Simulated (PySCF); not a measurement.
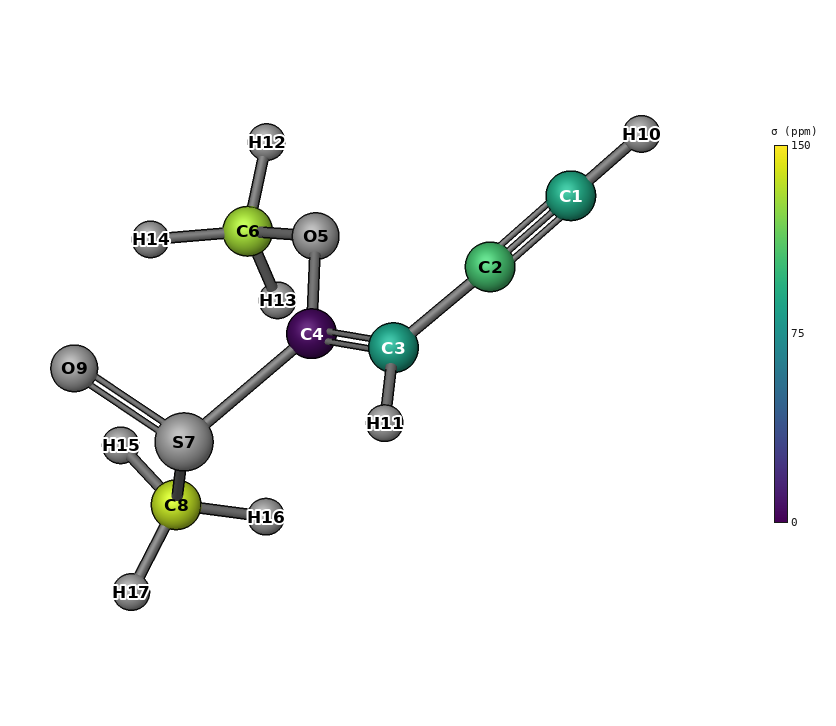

Atoms are coloured by their isotropic NMR shieldings (C only, the others grey). Geometry: an image of a reaction path computed with GFN2-xTB, not a minimum. Level of theory: GIAO PBE0/pcSseg-1 NMR shielding, non-relativistic, gas phase (PySCF 2.14.0).

> Which C atom is the most shielded (lowest chemical shift)?

C8 (135.9 ppm).

> Which C atom is the least shielded (highest chemical shift)?

C4 (4.3 ppm).

> How wide is the range of C shifts?

131.6 ppm.

Give the isotropic NMR shieldings of the C atoms atom by atom.

```
atom  σ (ppm)
  C1     90.1
  C2    105.5
  C3     86.6
  C4      4.3
  C6    129.0
  C8    135.9
```

The PBE0/pcSseg-1 NMR shielding run behind this (17 atoms in its input) took 31 s of wall time on one thread of Arm Neoverse V1, with a peak memory of 0.92 GiB. The host was shared with other jobs, which can slow a run.
